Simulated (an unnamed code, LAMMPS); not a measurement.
# Amorphous SiO2 (96 atoms): geometry optimisation, part 3 of 4

How does amorphous SiO2 (96 atoms) relax, and what do bonds, charges and levels look like afterwards?

unnamed code; Kohn-Sham DFT, PBE, PAW (set soft_2), plane waves.

The cell: 32 Si and 64 O. The quench rate of 50 K/ps far exceeds what a furnace or splat quench reaches. The starting topology of bonds comes from the classical model. The Brillouin zone is sampled at Γ only, in a cell whose shortest periodic width is 12 Å.

So far. Step 4 (Relaxation): The relaxation changed the energy by -33.8 meV/atom, and atoms moved by 0.32 Å r.m.s., 1.1 Å at most.

## Step 6: Single point at the relaxed geometry

One more single point at the end of the walk gives the fuller output and checks the residual forces.

input.yaml reads:

```yaml
crystal:
  lattice:
    - [11.8886, 0.0, 0.0]
    - [0.0, 11.8886, 0.0]
    - [0.0, 0.0, 11.8886]
  atoms:
    - { symbol: Si, position: [0.98674, 0.83918, 0.72035] }
    - { symbol: Si, position: [0.61892, 0.13917, 0.12387] }
    - { symbol: Si, position: [0.42046, 0.50001, 0.31846] }
    - { symbol: Si, position: [0.13016, 0.73039, 0.27172] }
    - { symbol: Si, position: [0.8241, 0.57044, 0.381] }
    - { symbol: Si, position: [0.84621, 0.0489, 0.01528] }
    - { symbol: Si, position: [0.40618, 0.44757, 0.08009] }
    - { symbol: Si, position: [0.66637, 0.21843, 0.36018] }
    - { symbol: Si, position: [0.44863, 0.98722, 0.25781] }
    - { symbol: Si, position: [0.07062, 0.19997, 0.50279] }
    - { symbol: Si, position: [0.4922, 0.26605, 0.91553] }
    - { symbol: Si, position: [0.78628, 0.68043, 0.14058] }
    - { symbol: Si, position: [0.8007, 0.00533, 0.77001] }
    - { symbol: Si, position: [0.62411, 0.69608, 0.80204] }
    - { symbol: Si, position: [0.87968, 0.6701, 0.88653] }
    - { symbol: Si, position: [0.10218, 0.24675, 0.26332] }
    - { symbol: Si, position: [0.97328, 0.44683, 0.53218] }
    - { symbol: Si, position: [0.49567, 0.06882, 0.499] }
    - { symbol: Si, position: [0.19692, 0.48426, 0.22176] }
    - { symbol: Si, position: [0.94713, 0.19231, 0.83859] }
    - { symbol: Si, position: [0.62077, 0.44072, 0.74653] }
    - { symbol: Si, position: [0.57211, 0.92266, 0.68145] }
    - { symbol: Si, position: [0.39744, 0.08337, 0.73681] }
    - { symbol: Si, position: [0.90928, 0.10584, 0.34023] }
    - { symbol: Si, position: [0.87974, 0.43888, 0.77687] }
    - { symbol: Si, position: [0.21616, 0.04928, 0.23111] }
    - { symbol: Si, position: [0.92475, 0.88718, 0.19813] }
    - { symbol: Si, position: [0.62193, 0.44733, 0.47519] }
    - { symbol: Si, position: [0.39483, 0.74742, 0.23356] }
    - { symbol: Si, position: [0.01811, 0.68373, 0.498] }
    - { symbol: Si, position: [0.13592, 0.06303, 0.72136] }
    - { symbol: Si, position: [0.53448, 0.66903, 0.03811] }
    - { symbol: O, position: [0.81404, 0.59041, 0.24386] }
    - { symbol: O, position: [0.10735, 0.73593, 0.40759] }
    - { symbol: O, position: [0.43642, 0.73977, 0.10275] }
    - { symbol: O, position: [0.48238, 0.54316, 0.01699] }
    - { symbol: O, position: [0.4926, 0.46354, 0.42859] }
    - { symbol: O, position: [0.86212, 0.66668, 0.0242] }
    - { symbol: O, position: [0.11031, 0.37709, 0.22397] }
    - { symbol: O, position: [0.89323, 0.461, 0.64256] }
    - { symbol: O, position: [0.7975, 0.97949, 0.90589] }
    - { symbol: O, position: [0.67547, 0.00493, 0.71839] }
    - { symbol: O, position: [0.65282, 0.66485, 0.10916] }
    - { symbol: O, position: [0.81276, 0.80635, 0.18945] }
    - { symbol: O, position: [0.61751, 0.22699, 0.23054] }
    - { symbol: O, position: [0.78105, 0.14805, 0.34996] }
    - { symbol: O, position: [0.03369, 0.32527, 0.54659] }
    - { symbol: O, position: [0.93128, 0.96553, 0.08398] }
    - { symbol: O, position: [0.92553, 0.54585, 0.84914] }
    - { symbol: O, position: [0.91402, 0.15956, 0.96829] }
    - { symbol: O, position: [0.42607, 0.04756, 0.3805] }
    - { symbol: O, position: [0.05932, 0.55506, 0.53068] }
    - { symbol: O, position: [0.13302, 0.12731, 0.59954] }
    - { symbol: O, position: [0.14059, 0.98432, 0.31216] }
    - { symbol: O, position: [0.01174, 0.75955, 0.61176] }
    - { symbol: O, position: [0.90597, 0.97407, 0.30275] }
    - { symbol: O, position: [0.54802, 0.03147, 0.17492] }
    - { symbol: O, position: [0.12058, 0.59794, 0.22941] }
    - { symbol: O, position: [0.08654, 0.93423, 0.72749] }
    - { symbol: O, position: [0.57301, 0.19735, 0.00656] }
    - { symbol: O, position: [0.89231, 0.67633, 0.4391] }
    - { symbol: O, position: [0.61443, 0.41834, 0.61011] }
    - { symbol: O, position: [0.74618, 0.42239, 0.79757] }
    - { symbol: O, position: [0.75913, 0.69538, 0.82525] }
    - { symbol: O, position: [0.54701, 0.94939, 0.54764] }
    - { symbol: O, position: [0.33531, 0.01097, 0.18139] }
    - { symbol: O, position: [0.59627, 0.79009, 0.70535] }
    - { symbol: O, position: [0.28465, 0.47468, 0.32949] }
    - { symbol: O, position: [0.25932, 0.76769, 0.24109] }
    - { symbol: O, position: [0.58218, 0.57192, 0.76186] }
    - { symbol: O, position: [0.69972, 0.55733, 0.44179] }
    - { symbol: O, position: [0.46286, 0.43045, 0.20596] }
    - { symbol: O, position: [0.43533, 0.63573, 0.30128] }
    - { symbol: O, position: [0.26644, 0.05537, 0.75618] }
    - { symbol: O, position: [0.46476, 0.96491, 0.75599] }
    - { symbol: O, position: [0.89836, 0.45717, 0.41545] }
    - { symbol: O, position: [0.43101, 0.17459, 0.83381] }
    - { symbol: O, position: [0.59137, 0.15648, 0.45724] }
    [... 12 atom lines left out ...]
    - { symbol: O, position: [0.74439, 0.09096, 0.09654] }
    - { symbol: O, position: [0.86965, 0.90859, 0.70218] }
    - { symbol: O, position: [0.1885, 0.17334, 0.18186] }
    - { symbol: O, position: [0.97607, 0.19262, 0.25348] }
    - { symbol: O, position: [0.07194, 0.14278, 0.81283] }
    - { symbol: O, position: [0.68208, 0.34502, 0.40711] }
kpoints:
  mp_grid: { grid: [1, 1, 1] }
hamiltonian:
  xc: pbe
scf:
  occupations: { method: fermi_dirac, width: 0.025 }
output:
  forces: true
  stress: true
  populations: true
  dos:
    method: { smearing: { sigma: 0.08 } }
    de: 0.05
    projected: { site_lists: { O: [O], Si: [Si] } }
  eigenvalues: true
  write_density: true
  write_potential: true
  volumetric_format: npy
```

Launch:

```
$ dft run input.yaml --threads 4 --pin off --max-ram 8192MiB --backend cpu --events-out ev --progress --plain --runs-dir out
```

Numbers of over 12 decimals in the logs are rounded to 6 here.

Log:

```text
[...]
Crystal: 96 atoms, lattice volume = 1680.321 Å³
Basis set: ecut = 420 eV, 32795 PW (Γ), exchange–correlation on 160×160×160 points (8 copies of the dense FFT grid, shifted against one another)
Bands: 352, of which v1, the nominal top of the filled ones, is band 256 counted from 1 (255 counted from 0)
Symmetry: 1 space group operations
[...]
k-points: 1
[...]
SCF iter   1: F=—  HF=-56763.187959 eV  |F-HF|=—  |Δ(HF+E_count)|=         —  Δρ=2.09e-3  dr2=8.28e-2  ethr=1.77e-3  ⟨swp⟩=7.0  Hψ=1748  notcnv=0  defer=63
[...]
SCF iter   8: F=-56763.196678 eV  HF=-56763.196678 eV  |F-HF|=6.49e-9  |Δ(HF+E_count)|=   3.04e-7  Δρ=1.56e-6  dr2=3.14e-8  ethr=1.95e-11  ⟨swp⟩=20.0  Hψ=3304  notcnv=0
SCF 1 converged in 8 iterations: F = -56763.196678 eV  dr2 = 3.14e-8
[...]
WARN: The output density's exchange-correlation potential varies sharply where the density is thin. Do not read a vacuum level from v_tot or v_xc, or from such a field of the output density. On a cell that repeats whose density bears no net charge and no dipole along the vacuum's axis use v_es (v_loc + v_h of the components); [...]
SCF converged after 8 iterations
Free energy (F): -56763.196678 eV
[...]
Internal energy: -56763.196678 eV  (E = F + TS)
E sigma→0 (E₀):  -56763.196678 eV
Fermi energy:    2.564830 eV
[...]
--- Forces (eV/Å), atoms counted from 1 ---
  atom   1  Si    -0.00303083    -0.00685586     0.00801320
  atom   2  Si    -0.00591073    -0.00313048    -0.01551545
  atom   3  Si    -0.00140486     0.00320962    -0.00965249
  atom   4  Si     0.00926422    -0.00933669    -0.01843404
  atom   5  Si    -0.00684887     0.00412634     0.00252994
  atom   6  Si    -0.00551560    -0.00606501    -0.01201581
  atom   7  Si    -0.00042056     0.00085199    -0.00042157
  atom   8  Si     0.00231892    -0.00941190    -0.00215477
  atom   9  Si     0.01845363    -0.00843301     0.00466430
  atom  10  Si     0.00803712    -0.00884952     0.01550097
  atom  11  Si     0.00112146     0.00441393     0.00022098
  atom  12  Si    -0.00307020    -0.00570451    -0.00625366
  atom  13  Si    -0.00889242    -0.01302405    -0.01008686
  atom  14  Si    -0.00167279     0.00400625     0.00256104
[...]
atom  95  O      0.00021432    -0.00085276     0.00441733
  atom  96  O     -0.00884803    -0.00069773     0.00183873
  max |Σ_I F_I| component: 4.67e-5 eV/Å
--- Stress (GPa, compression-positive) ---
        0.142488      -0.045303       0.319434
       -0.045305      -1.358111       1.106280
        0.319434       1.106281      -3.242904
  P = ⅓ Tr σ = -1.4862 GPa (-14.862 kbar)
--- Band table (eV) ---
[...]
--- Löwdin populations: 96 sites ---
  site symbol       q [e]
     0     Si      2.1973
     1     Si      2.2017
     2     Si      2.2208
[...]
95      O      6.7908
  spilling = 0.013876 (of n_electrons = 512.000000)
```

It took 40 s on 4 threads of Arm Neoverse N1, shared host; peak memory 1.9 GiB.

The program notes that the exchange-correlation potential is rough where the density is thin.

Numbers from this run:

* free energy: -56763.1967 eV
* free energy per atom: -591.2833 eV/atom
* SCF cycles: 8
* pressure: -1.486 GPa
* r.m.s. force component: 0.00698 eV/Å
* longest force: 0.0453 eV/Å
* Fermi energy: 2.565 eV
* gap (highest filled to lowest empty level): 4.617 eV
* spilling of the projection: 0.01388

Löwdin charges by element and coordination (they lack the spilled electrons, 0.074 e an atom on average):

```csv
element,coordination,atoms,mean charge (e),spread,least,most
O,all,64,-0.783,0.0091,-0.805,-0.752
O,1,1,-0.763,0,-0.763,-0.763
O,2,63,-0.783,0.0088,-0.805,-0.752
Si,all,32,1.79,0.0217,1.68,1.81
Si,3,1,1.68,0,1.68,1.68
Si,4,31,1.79,0.01,1.77,1.81
```

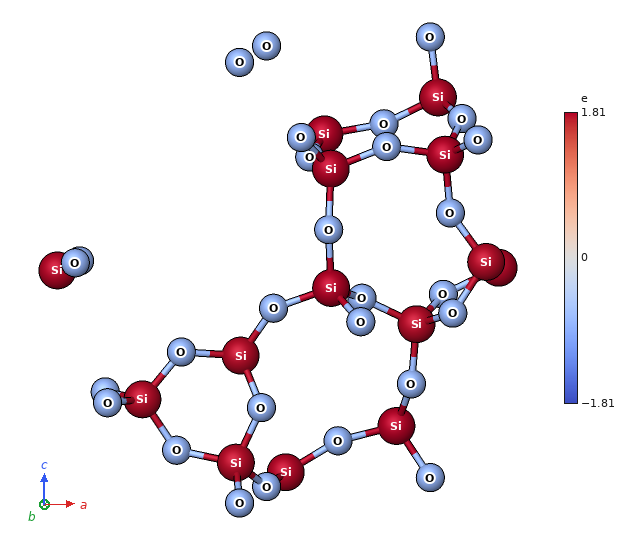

Atoms coloured by Löwdin charge. Drawn is a slice 5 Å thick, seen along the normal of the ac plane. Bonds to atoms that aren't drawn are left out.

States in the cell by windows of 1 eV, zero at the Fermi level; the larger projections on atomic orbitals stand beside the total:

```csv
from (eV),to (eV),total,O p,Si p,Si s
-18,-12,0.0,0.0,0.0,0.0
-12,-11,14.5,9.6,0.5,3.9
-11,-10,18.3,12.3,1.2,3.8
-10,-9,18.7,13.3,2.0,2.4
-9,-8,32.9,24.9,6.3,0.9
-8,-7,41.6,32.6,8.0,0.2
-7,-6,22.6,17.4,2.7,0.2
-6,-5,57.5,50.2,4.0,0.1
-5,-4,86.3,80.5,2.9,0.1
-4,-3,79.7,76.5,1.3,0.1
-3,-2,11.9,11.5,0.3,0.0
-2,2,0.0,0.0,0.0,0.0
2,3,2.5,0.2,0.2,1.3
3,4,7.4,0.9,2.3,2.3
4,5,15.7,1.4,4.9,4.4
```

Between -23 and -18 eV lie 128 more states.

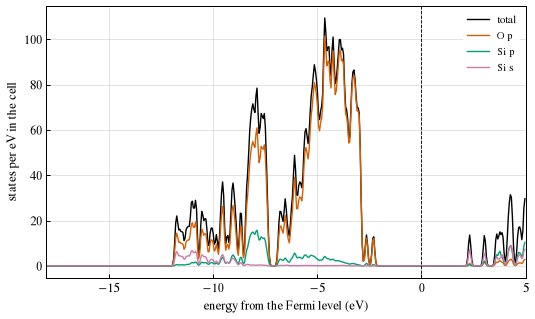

Total and projected density of states, with the broadening of the input.

The levels nearest the highest filled one (over half full), pooled over k-points and spins:

```
level less the highest filled one (eV)  occupation
                                -0.685           2
                                -0.666           2
                                -0.645           2
                                -0.607           2
                                -0.328           2
                                     0           2
                                  4.62           0
                                  5.33           0
                                  5.91           0
                                  6.06           0
                                  6.19           0
                                  6.47           0
```

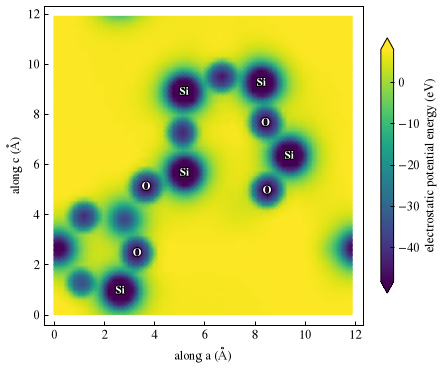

Electrostatic potential energy in the ac plane at fractional y = 0.447, with atoms of Si and O within 0.2 Å of it. With pseudopotentials it is smooth inside the atoms' cores, unlike the true potential. The map starts off the cell's origin, so that atoms lie inside it.

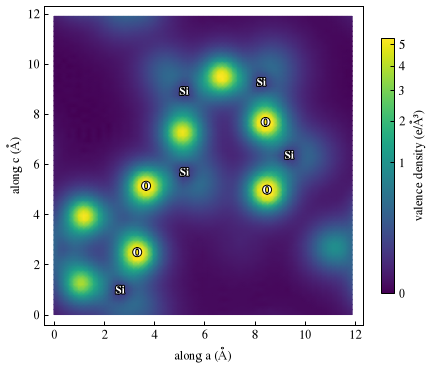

Valence density in the ac plane at fractional y = 0.447, with atoms of Si and O within 0.2 Å of it. It is the smooth field of the valence electrons, not physical close to the nuclei. The map starts off the cell's origin, so that atoms lie inside it. The colour scale is stretched toward low values.

Mean Löwdin charges: O -0.78, Si +1.79 e (they miss 1.4 % of the electrons, so they add up to more than the cell's charge). The largest share in the top eV of filled states is O p (98 % of the projected weight), and in the lowest eV of empty states Si s (57 % of the projected weight).

Local excerpt of 13 atoms (numbers count through the whole input) about Si26, which has 3 bonded neighbours where the commonest count for Si is 4; x, y, z are measured from there.

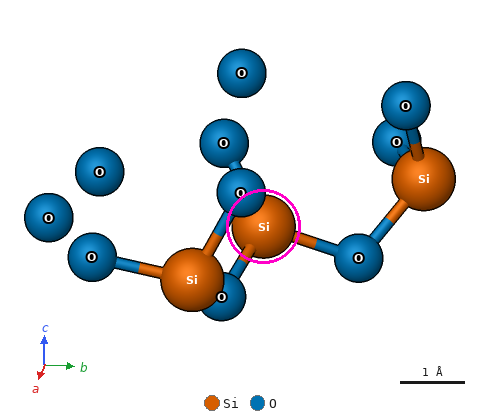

The atoms of the table, within 3.9 Å (arrows a, b, c point along x, y, z); some may hide others; the central atom is ringed.

| atom | x | y | z | distance (Å) | bonds | Löwdin charge (e) |
| --- | --- | --- | --- | --- | --- | --- |
| Si26 | 0.00 | 0.00 | 0.00 | 0.00 | 3 | 1.68 |
| O54 | -0.90 | -0.77 | 0.96 | 1.53 | 1 | -0.76 |
| O66 | 1.42 | -0.46 | -0.59 | 1.60 | 2 | -0.76 |
| O93 | -0.33 | 1.47 | -0.59 | 1.62 | 2 | -0.75 |
| Si16 | -1.36 | 2.35 | 0.38 | 2.74 | 4 | 1.77 |
| Si9 | 2.76 | -0.74 | 0.32 | 2.88 | 4 | 1.79 |
| O87 | -0.79 | 2.12 | 1.92 | 2.97 | 2 | -0.78 |
| O51 | 2.50 | -0.02 | 1.78 | 3.06 | 2 | -0.78 |
| O94 | -2.85 | 1.70 | 0.27 | 3.33 | 2 | -0.78 |
| O69 | 0.51 | -3.35 | 0.12 | 3.39 | 2 | -0.78 |
| O89 | -2.16 | -2.92 | -0.31 | 3.64 | 2 | -0.77 |
| O79 | 2.92 | -2.31 | 0.66 | 3.78 | 2 | -0.78 |
| O56 | -3.69 | -0.89 | 0.85 | 3.89 | 2 | -0.77 |

The column of bonds counts only the pairs O-Si within 2.08 Å; other neighbours, such as metal atoms beside each other in a compound, aren't counted, and periodic images can show an atom twice.

[end of part 3 of 4]

[Logs are printed without paths, hosts, clocks, repeated set-up lines and the standing remarks that a program may print on its own settings, such as how far it seeks lower states.]

[Hosts, paths, dates, database ids (printed as entryN), source tags and the programs' standing remarks are cut or masked in the printed files.]
